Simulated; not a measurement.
**Run report: CH7ClSi, nudged elastic band (part 2 of 2)**

The same run, continued: CH7ClSi; UKS B3LYP/def2-SVP. It belongs to a series of runs on one base structure; here: band between the two ends.

Geometry of the input (Å):
```
Si -2.0874  -0.1166  -1.3192
Cl -0.4458  -1.3063  -1.8044
H  -2.3951  0.7692  -2.4732
H  -1.7488  0.6987  -0.1216
H  -3.2491  -0.9984  -1.0282
H  1.3901  -0.2265  0.5232
C  1.9840  0.1908  1.3489
H  2.9943  -0.2438  1.3269
H  1.5038  -0.0499  2.3082
H  2.0541  1.2826  1.2393
```

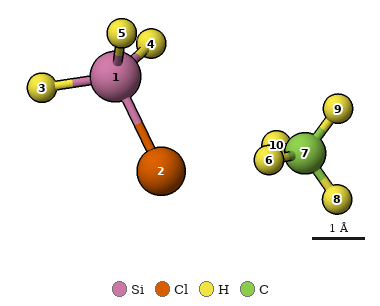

The structure as given in the input (ball-and-stick view, seen at a tilt; atoms are numbered from 1 in the order of the input).

```
Total energy: -21543.50399693 eV, -791.7091691757 hartree
Atom 0 at    -1.007150     0.142048    -0.389159 Å, force    -0.023603     0.009035     0.003708 eV/Å
Atom 1 at     0.399238    -1.621003    -1.704091 Å, force     0.000456    -0.001570    -0.000658 eV/Å
Atom 2 at    -1.011242     0.854471    -1.683680 Å, force     0.002851    -0.000108     0.002045 eV/Å
Atom 3 at    -1.423730     1.181119     0.615350 Å, force     0.002118    -0.002598    -0.001832 eV/Å
Atom 4 at    -1.880696    -1.016213    -0.108634 Å, force     0.001327     0.001352     0.000316 eV/Å
Atom 5 at     0.676267    -0.575151    -0.305411 Å, force     0.022567     0.002183    -0.000761 eV/Å
Atom 6 at     0.886971     0.169793     0.692025 Å, force    -0.005496    -0.002406     0.012850 eV/Å
Atom 7 at     1.880170    -0.315717     0.653991 Å, force    -0.005749     0.003596     0.002937 eV/Å
Atom 8 at     0.438466    -0.068687     1.665432 Å, force     0.003455    -0.003305    -0.007068 eV/Å
Atom 9 at     1.041906     1.249142     0.564276 Å, force     0.002073    -0.006180    -0.011536 eV/Å
Dipole moment:     0.013690     0.546410     0.655159 e Å
this run last wrote the band of iteration 12 to [file]
```

### The last band as extended XYZ (Å, eV, eV/Å)
```
10
Properties=species:S:1:pos:R:3:forces:R:3 image=0 energy=-21546.45704
Si   -2.0874   -0.1166   -1.3192    0.0204  -0.0035   0.0103
Cl   -0.4458   -1.3063   -1.8044   -0.0236   0.0186   0.0092
H    -2.3951    0.7692   -2.4732    0.0001  -0.0069   0.0084
H    -1.7488    0.6987   -0.1216   -0.0067  -0.0162  -0.0240
H    -3.2491   -0.9984   -1.0282    0.0087   0.0084  -0.0039
H     1.3901   -0.2265    0.5232   -0.0011   0.0072   0.0074
C     1.9840    0.1908    1.3489    0.0165  -0.0125  -0.0096
H     2.9943   -0.2438    1.3269   -0.0136   0.0092   0.0056
H     1.5038   -0.0499    2.3082   -0.0005  -0.0033  -0.0003
H     2.0541    1.2826    1.2393    0.0000  -0.0011  -0.0032
10
Properties=species:S:1:pos:R:3:forces:R:3 image=1 energy=-21546.45321
Si   -1.9197   -0.1104   -1.2094   -0.0025  -0.0001  -0.0016
Cl   -0.4228   -1.3834   -1.9011   -0.0008   0.0004  -0.0004
H    -2.2694    0.8498   -2.2889   -0.0024  -0.0007  -0.0022
H    -1.4107    0.6186   -0.0188   -0.0035   0.0003  -0.0015
H    -3.1095   -0.9231   -0.8443   -0.0022  -0.0009  -0.0023
H     1.4151   -0.3295    0.3745   -0.0003   0.0003   0.0010
C     1.8262    0.1893    1.2518    0.0017   0.0009   0.0024
H     2.8585   -0.1456    1.4269    0.0026  -0.0014  -0.0005
H     1.2130   -0.0402    2.1352    0.0039   0.0009   0.0027
H     1.8194    1.2744    1.0744    0.0034   0.0003   0.0025
10
Properties=species:S:1:pos:R:3:forces:R:3 image=2 energy=-21546.43249
Si   -1.7303   -0.0903   -1.0832   -0.0159  -0.0019  -0.0112
Cl   -0.3268   -1.4045   -1.8875   -0.0151  -0.0003  -0.0091
H    -2.1036    0.9008   -2.1255   -0.0208  -0.0011  -0.0110
H    -1.1298    0.6008    0.0857   -0.0113  -0.0048  -0.0122
H    -2.9214   -0.8703   -0.6584   -0.0199   0.0005  -0.0124
H     1.3868   -0.4270    0.2493    0.0199   0.0006   0.0122
C     1.6431    0.1721    1.1335    0.0159   0.0003   0.0090
H     2.6751   -0.0479    1.4404    0.0163   0.0046   0.0152
H     0.9551   -0.0746    1.9549    0.0155   0.0013   0.0097
H     1.5520    1.2407    0.8909    0.0153   0.0008   0.0099
10
Properties=species:S:1:pos:R:3:forces:R:3 image=3 energy=-21546.28077
Si   -1.5252   -0.0746   -0.9492   -0.0955  -0.0135  -0.0687
Cl   -0.1350   -1.3956   -1.7800   -0.0744   0.0136  -0.0261
H    -1.8566    0.9146   -2.0022   -0.1674  -0.0034  -0.0554
H    -0.9944    0.6544    0.2288    0.0293  -0.0839  -0.0862
H    -2.6829   -0.8911   -0.5125   -0.1484   0.0339  -0.0857
H     1.1444   -0.4223    0.1285    0.1263  -0.0108   0.0574
C     1.4412    0.1601    1.0064    0.0853   0.0057   0.0561
H     2.4743   -0.1006    1.2653    0.0973   0.0498   0.1157
H     0.7679   -0.0771    1.8428    0.0741   0.0063   0.0448
H     1.3665    1.2319    0.7722    0.0734   0.0023   0.0480
10
Properties=species:S:1:pos:R:3:forces:R:3 image=4 energy=-21545.67552
Si   -1.3269   -0.0556   -0.8136   -0.2895  -0.0931  -0.2676
Cl    0.0143   -1.4236   -1.7254   -0.2094   0.1102   0.0129
H    -1.5343    0.9145   -1.9065   -0.4707   0.0096  -0.1776
H    -1.0568    0.8021    0.3792    0.2675  -0.2958  -0.2105
H    -2.3983   -0.9643   -0.3600   -0.4391   0.0770  -0.2313
H     0.9127   -0.3966    0.0302    0.2499   0.0277   0.1744
C     1.2631    0.1556    0.8991    0.2547   0.0157   0.1670
H     2.2893   -0.1841    1.0554    0.3017   0.1323   0.3296
H     0.6197   -0.0804    1.7582    0.1698   0.0160   0.0946
H     1.2174    1.2321    0.6835    0.1651   0.0004   0.1085
10
Properties=species:S:1:pos:R:3:forces:R:3 image=5 energy=-21544.51127
Si   -1.1311   -0.0034   -0.6396   -0.2839  -0.3610  -0.5862
Cl    0.1615   -1.4977   -1.7263   -0.5502   0.2478  -0.0142
H    -1.2206    0.9003   -1.7989   -0.4726   0.0676  -0.2686
H    -1.2382    0.9909    0.5063    0.4226  -0.4016  -0.2508
H    -2.1066   -1.0214   -0.2142   -0.5087  -0.0042  -0.2069
H     0.7491   -0.4142   -0.0810    0.1474   0.3545   0.5106
C     1.0883    0.1560    0.8000    0.4821  -0.0018   0.2742
H     2.0952   -0.2628    0.8482    0.4893   0.1295   0.4320
H     0.5008   -0.0841    1.6944    0.1414  -0.0036   0.0467
H     1.1019    1.2361    0.6113    0.1326  -0.0271   0.0632
10
Properties=species:S:1:pos:R:3:forces:R:3 image=6 energy=-21543.50375
Si   -1.0071    0.1420   -0.3892   -0.0236   0.0090   0.0037
Cl    0.3992   -1.6210   -1.7041    0.0005  -0.0016  -0.0007
H    -1.0112    0.8545   -1.6837    0.0029  -0.0001   0.0020
H    -1.4237    1.1811    0.6153    0.0021  -0.0026  -0.0018
H    -1.8807   -1.0162   -0.1086    0.0013   0.0014   0.0003
H     0.6763   -0.5752   -0.3054    0.0226   0.0022  -0.0008
C     0.8870    0.1698    0.6920   -0.0055  -0.0024   0.0129
H     1.8802   -0.3157    0.6540   -0.0057   0.0036   0.0029
H     0.4385   -0.0687    1.6654    0.0035  -0.0033  -0.0071
H     1.0419    1.2491    0.5643    0.0021  -0.0062  -0.0115
10
Properties=species:S:1:pos:R:3:forces:R:3 image=7 energy=-21544.83666
Si   -0.9784    0.3046   -0.1850    0.0527   0.2436   0.3108
Cl    0.5882   -1.7939   -1.7459    0.3178  -0.2310  -0.0903
H    -0.9548    0.8069   -1.5904    0.0909  -0.0519   0.1528
H    -1.6077    1.3388    0.6646   -0.3008   0.2205   0.0903
H    -1.7853   -0.9461   -0.0709    0.1579   0.0916   0.0276
H     0.7755   -0.9870   -0.7106    0.1613  -0.6243  -0.6327
C     0.7489    0.2650    0.7150   -0.2258   0.1488   0.0437
H     1.6592   -0.3341    0.5117   -0.3444  -0.0212  -0.2095
H     0.4771    0.0319    1.7557    0.0527   0.1269   0.1391
H     1.0773    1.3138    0.6560    0.0377   0.0970   0.1684
10
Properties=species:S:1:pos:R:3:forces:R:3 image=8 energy=-21545.33964
Si   -1.0021    0.4528   -0.0673   -0.0079   0.0367   0.0326
Cl    0.7119   -2.0827   -2.0080    0.0413  -0.0725  -0.0750
H    -0.8838    0.8649   -1.4947    0.0184   0.0174   0.0285
H    -1.8183    1.4641    0.6614   -0.0629   0.0288   0.0023
H    -1.6995   -0.8642    0.0017    0.0270   0.0186   0.0171
H     0.8764   -1.4599   -0.8894    0.0325  -0.1288  -0.0570
C     0.6885    0.3952    0.7964   -0.0184   0.0397   0.0236
H     1.4483   -0.2844    0.3759   -0.0589   0.0151  -0.0367
H     0.5468    0.1107    1.8511    0.0189   0.0180   0.0274
H     1.1322    1.4033    0.7731    0.0101   0.0271   0.0371
10
Properties=species:S:1:pos:R:3:forces:R:3 image=9 energy=-21545.44702
Si   -0.9883    0.5529   -0.0303   -0.0005   0.0075   0.0035
Cl    0.9993   -2.0927   -2.0929    0.0313   0.0014  -0.0059
H    -0.8702    1.0167   -1.4420   -0.0006   0.0150   0.0068
H    -1.9021    1.4776    0.7029   -0.0112  -0.0015   0.0056
H    -1.6133   -0.8067   -0.0345    0.0109   0.0041  -0.0026
H     0.5226   -2.0803   -0.8952   -0.0333  -0.0649  -0.0074
C     0.6993    0.4894    0.8161    0.0014   0.0129   0.0033
H     1.3884   -0.1847    0.2837   -0.0069   0.0131  -0.0098
H     0.6029    0.1388    1.8563    0.0071   0.0032   0.0000
H     1.1616    1.4890    0.8357    0.0019   0.0092   0.0064
10
Properties=species:S:1:pos:R:3:forces:R:3 image=10 energy=-21545.48243
Si   -0.9323    0.5511   -0.0166    0.0080  -0.0017   0.0020
Cl    1.1551   -2.2509   -1.8592   -0.0125  -0.0088   0.0034
H    -0.8401    1.0982   -1.4014   -0.0007   0.0013   0.0007
H    -1.9547    1.3368    0.7371    0.0033  -0.0065  -0.0032
H    -1.4314   -0.8590   -0.1157   -0.0028   0.0039   0.0035
H     0.0021   -2.2595   -1.2757    0.0147   0.0062  -0.0078
C     0.7408    0.5906    0.8500    0.0012   0.0070   0.0001
H     1.4631   -0.0417    0.3104   -0.0086   0.0010   0.0009
H     0.6579    0.2173    1.8832    0.0011   0.0011  -0.0009
H     1.1397    1.6169    0.8882   -0.0038  -0.0036   0.0014
```

### Summary

```csv
quantity,value
outcome,converged
"highest image above the start",2.953 eV
"highest image above the end",1.979 eV
hardware,"2 threads of Arm Neoverse V1, 24 GiB of memory available, shared host"
wall time,4.6 min (CPU time 8.9 min)
peak memory,0.22 GiB
```

### Remarks

Whether the highest image is a saddle point, and of what order, was not checked.
